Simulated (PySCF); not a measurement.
# C7H10O2Si (SMILES C=C(C)/C=C(\C=O)[SiH2]C=O): what the fields show

```xyz
20

C    -1.4116    1.8025   -0.2859
C    -1.6152    0.5118   -0.5526
C    -2.9456   -0.0113   -1.0122
C    -0.5495   -0.4741   -0.4821
C     0.4612   -0.4934    0.4072
C     0.5808    0.3933    1.5452
O     1.6421    0.5434    2.1160
Si    2.0240   -1.5606    0.3096
C     3.4092   -0.2327    0.1746
O     3.4547    0.5706   -0.7220
H    -2.2087    2.5238   -0.3541
H    -0.4361    2.1862   -0.0411
H    -2.8618   -0.4010   -2.0261
H    -3.6964    0.7736   -1.0009
H    -3.2765   -0.8256   -0.3690
H    -0.5936   -1.2582   -1.2295
H    -0.3378    0.8764    1.9213
H     2.2181   -2.3465    1.5250
H     1.9687   -2.3731   -0.9064
H     4.1689   -0.1944    0.9800
```

Geometry: GFN2-xTB.

Method: PBE0/pcSseg-1, SCF density, gas phase, non-relativistic in PySCF.

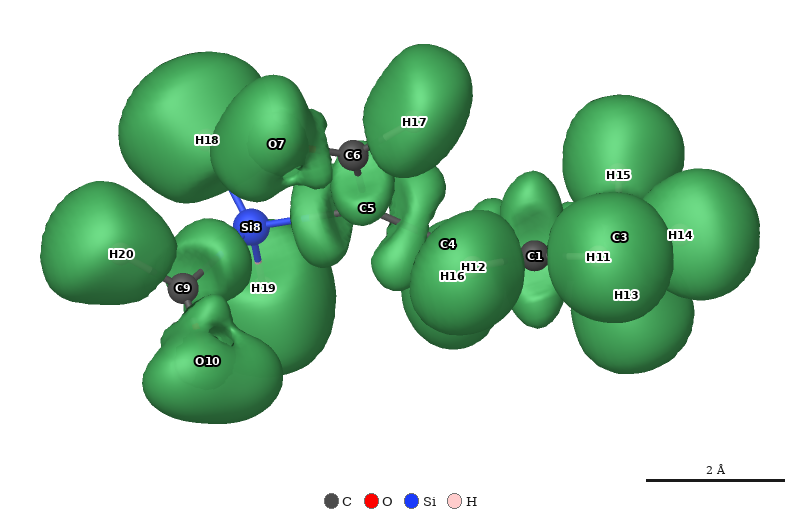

Figure 1. Isosurface of the electron localisation function at 0.75 (green), seen from one side. Only the valence region is drawn (cores and ρ < 0.01 e/Å³ removed).

Question: Where are the electrons localised?

Answer: The surface consists of five regions between bonded C–C atoms (shared pairs), two regions between bonded C–Si atoms (shared pairs), ten regions around hydrogen nuclei and two regions on O in which the atom's valence shell and bonds are merged. Profiles from the grid: C–O (1.20 Å): the ELF peaks at about 0.85 between the atoms: a short, multiple covalent bond. C–C (1.33 Å): the ELF peaks at about 0.95 between the atoms; a multiple bond.

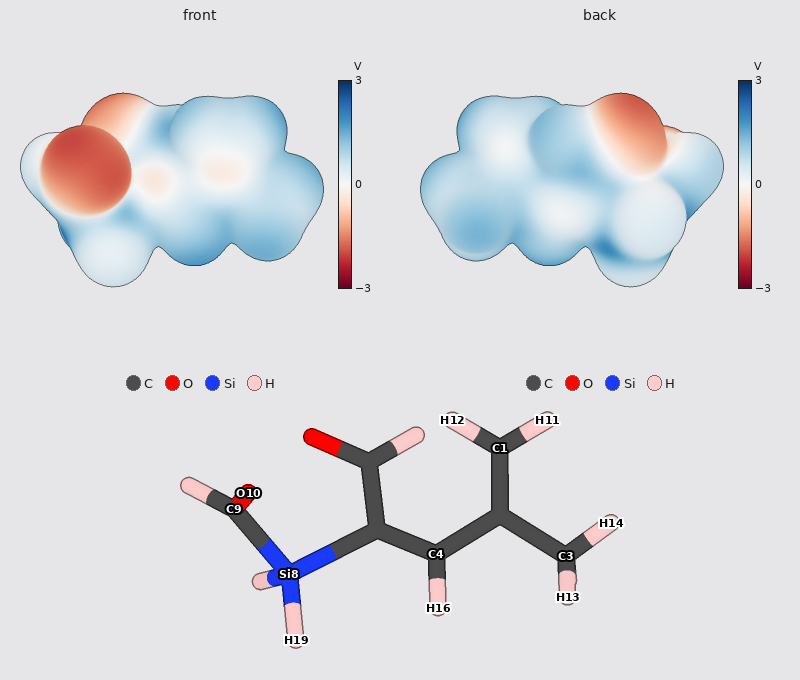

Figure 2. The molecular electrostatic potential painted on the density surface at 0.004 e/bohr³, seen from the front and from behind; red is negative and blue positive. The bare structure is drawn below in the same view.

Question: Describe the electrostatic potential map.

Answer: The most negative region (about −2.0 V) lies over O10, the most positive (about +1.9 V) over Si8. O10 is a likely acceptor of a hydrogen bond.

Question: What dipole moment does the calculation give?

Answer: Its dipole moment is 4.47 D.

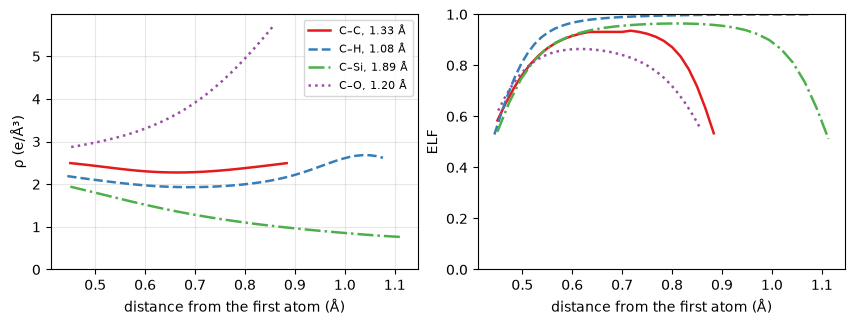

Figure 3. Total electron density and electron localisation function along straight lines between neighbouring atoms. The curves leave out the atomic cores.

Question: What kind of bonding do the profiles show?

Answer: C–C (1.33 Å): ρ is about 2.3 e/Å³ halfway; the ELF peaks at about 0.95 between the atoms: a multiple bond.
C–H (1.08 Å): ρ is about 2 e/Å³ halfway; the ELF climbs to about 1 towards the hydrogen, as it does in any bond to H: a covalent bond by its length.
C–Si (1.89 Å): ρ is about 0.91 e/Å³ halfway; the ELF peaks at about 0.95 between the atoms: localised, covalent bonding.
C–O (1.20 Å): ρ is about 3.3 e/Å³ halfway; the ELF peaks at about 0.85 between the atoms; a multiple bond.

Cost: the PBE0/pcSseg-1 NMR shielding run behind this (20 atoms in its input) took 75 s of wall time on one thread of Arm Neoverse V1, with a peak memory of 1 GiB. The host was shared with other jobs, which can slow a run.
